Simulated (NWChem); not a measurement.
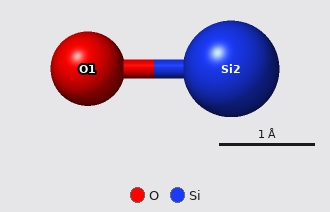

Figure 1. The structure (ball-and-stick view, seen on its broad side; atoms are numbered from 1 in the order of the input). Bond lengths as drawn: O–Si 1.51 Å.

Run report: SiO, single-point calculation

- system: SiO
- method: PBE/def2-TZVP, RKS, dispersion D3(0) (NWChem 7.3.0)

Output
```
Northwest Computational Chemistry Package (NWChem) 7.3.0
             --------------------------------------------------------

           Job information
           ---------------

    nwchem branch   = 7.3.0
    use scalapack   = T
    input           = osi.nw
    prefix          = osi.
    data base       = ./osi.db
    status          = startup
    nproc           =        1

           Memory information
           ------------------

    heap     =     72089598 doubles =      550.0 Mbytes
    stack    =     72089595 doubles =      550.0 Mbytes
    global   =    144179200 doubles =     1100.0 Mbytes (distinct from heap & stack)
    total    =    288358393 doubles =     2200.0 Mbytes
    verify   = yes
    hardfail = no

           Directory information
           ---------------------

  0 permanent = .
  0 scratch   = .

                                NWChem Input Module
                                -------------------

                                    OSi energy
                                    ----------

 Scaling coordinates for geometry "geometry" by  1.889725989
 (inverse scale =  0.529177249)

                             Geometry "geometry" -> ""
                             -------------------------

 Output coordinates in angstroms (scale by  1.889725989 to convert to a.u.)

  No.       Tag          Charge          X              Y              Z
 ---- ---------------- ---------- -------------- -------------- --------------
    1 O                    8.0000    -2.19261000    -1.31293000     3.36905000
    2 Si                  14.0000    -2.31291000    -2.81137000     3.24082000

      Atomic Mass
      -----------

      O                 15.994910
      Si                27.976930

 Effective nuclear repulsion energy (a.u.)      39.2835207500

            Nuclear Dipole moment (a.u.)
            ----------------------------
        X                 Y               Z
 ---------------- ---------------- ----------------
   -94.3381827060   -94.2266888727   136.6723156309

            XYZ format geometry
            -------------------
     2
 geometry
 O                    -2.19261000    -1.31293000     3.36905000
 Si                   -2.31291000    -2.81137000     3.24082000

 ==============================================================================
                                internuclear distances
 ------------------------------------------------------------------------------
       center one      |      center two      | atomic units |  angstroms
 ------------------------------------------------------------------------------
    2 Si               |   1 O                |     2.85107  |     1.50872
 ------------------------------------------------------------------------------
                         number of included internuclear distances:          1
 ==============================================================================

 Summary of "ao basis" -> "" (spherical)
 ------------------------------------------------------------------------------
       Tag                 Description            Shells   Functions and Types
 ---------------- ------------------------------  ------  ---------------------
 *                         def2-TZVP                  on all atoms

  pbe96 is a nonlocal functional; adding pw91lda local functional.

                                 NWChem DFT Module
                                 -----------------

                                    OSi energy

                      Basis "ao basis" -> "ao basis" (spherical)
                      -----
  [basis functions not shown]

 Summary of "ao basis" -> "ao basis" (spherical)
 ------------------------------------------------------------------------------
       Tag                 Description            Shells   Functions and Types
 ---------------- ------------------------------  ------  ---------------------
 O                         def2-TZVP                11       31   5s3p2d1f
 Si                        def2-TZVP                13       37   5s5p2d1f

  Caching 1-el integrals
   Time after variat. SCF:      0.4

     ---------------------------------------------
      Total Density - Mulliken Population Analysis
     ---------------------------------------------

    Atom       Charge   Shell Charges
 -----------   ------   -------------------------------------------------------
    1 O    8     9.07   0.79  1.18  0.62  0.99  0.24  2.10  2.24  0.89  0.00  0.01  0.00
    2 Si  14    12.93   2.00  0.59  1.38  1.08  0.94  4.09  1.75  0.35  0.43  0.13  0.10  0.06  0.03
   Time prior to 1st pass:      0.4

           Memory utilization after 1st SCF pass:
           Heap Space remaining (MW):       37.85            37852726
          Stack Space remaining (MW):       72.09            72089132

   convergence    iter        energy       DeltaE   RMS-Dens  Diis-err    time
 ---------------- ----- ----------------- --------- --------- ---------  ------
 d= 0,ls=0.0,diis     1   -364.3728440042 -4.04D+02  3.55D-02  1.50D+00     1.4
 d= 0,ls=0.0,diis     2   -360.3971345565  3.98D+00  3.00D-02  2.35D+01     2.0
 d= 0,ls=0.0,diis     3   -364.5410664256 -4.14D+00  2.50D-03  2.15D-02     2.6
 d= 0,ls=0.0,diis     4   -364.5431588112 -2.09D-03  8.30D-04  6.47D-03     3.1
 d= 0,ls=0.0,diis     5   -364.5439394606 -7.81D-04  5.87D-05  4.72D-05     3.7
  Resetting Diis
 d= 0,ls=0.0,diis     6   -364.5439427708 -3.31D-06  1.50D-05  2.28D-06     4.3
 d= 0,ls=0.0,diis     7   -364.5439429141 -1.43D-07  3.80D-06  1.48D-08     4.8
 d= 0,ls=0.0,diis     8   -364.5439429145 -3.60D-10  1.70D-06  1.30D-08     5.4

         Total DFT energy =     -364.543942914477
      One electron energy =     -583.203046038799
           Coulomb energy =      208.605128836124
    Exchange-Corr. energy =      -29.229545031670
 Nuclear repulsion energy =       39.283520750023

    Dispersion correction =       -0.000001430155

 Numeric. integr. density =       21.999999999510

     Total iterative time =      5.0s

     ---------------------------------------------
      Total Density - Mulliken Population Analysis
     ---------------------------------------------

    Atom       Charge   Shell Charges
 -----------   ------   -------------------------------------------------------
    1 O    8     8.35   0.79  1.18  0.62  0.93  0.26  1.85  1.79  0.91  0.00  0.02  0.00
    2 Si  14    13.65   2.00  0.57  1.39  1.13  0.80  4.12  1.68  0.54  0.88  0.28  0.12  0.10  0.03

     -------------------------------------------
      Total Density - Lowdin Population Analysis
     -------------------------------------------

    Atom       Charge   Shell Charges
 -----------   ------   -------------------------------------------------------
    1 O    8     8.18   0.87  1.09  0.57  0.64  0.39  1.70  1.82  1.07  0.00  0.03  0.00
    2 Si  14    13.82   2.00  0.85  1.11  0.80  0.81  3.83  1.87  0.66  0.91  0.43  0.14  0.26  0.14

 Task  times  cpu:        5.4s     wall:        5.4s
 Total times  cpu:        5.4s     wall:        5.4s
```

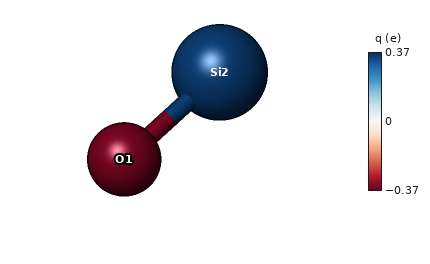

Figure 2. Mulliken charges, as the colour of each atom (ball-and-stick view, seen at an oblique angle; atoms are numbered from 1 in the order of the input). By element: O −0.35 and Si +0.35 e.

This output came from the following input.

The input
```
start osi
title "OSi energy"
memory 2200 mb

geometry noautosym nocenter noautoz
 O     -2.192610    -1.312930     3.369050
 Si    -2.312910    -2.811370     3.240820
end

basis spherical bse
 * library def2-TZVP
end

dft
 xc xpbe96 cpbe96
 disp vdw 3
 grid fine
 convergence energy 1e-08
 iterations 100
 mulliken
 print low
end

task dft
```

Run as:
```bash
nwchem osi.nw > osi.out
```

Summary

| quantity | value |
| --- | --- |
| outcome | converged |
| total energy | −364.543943 hartree |
| dispersion energy | −0.000001 hartree |
| hardware | 1 thread of Intel Xeon (Sapphire Rapids), 16 GiB of memory available, shared host |
| wall time | 6.3 s |
| peak memory | 0.11 GiB |
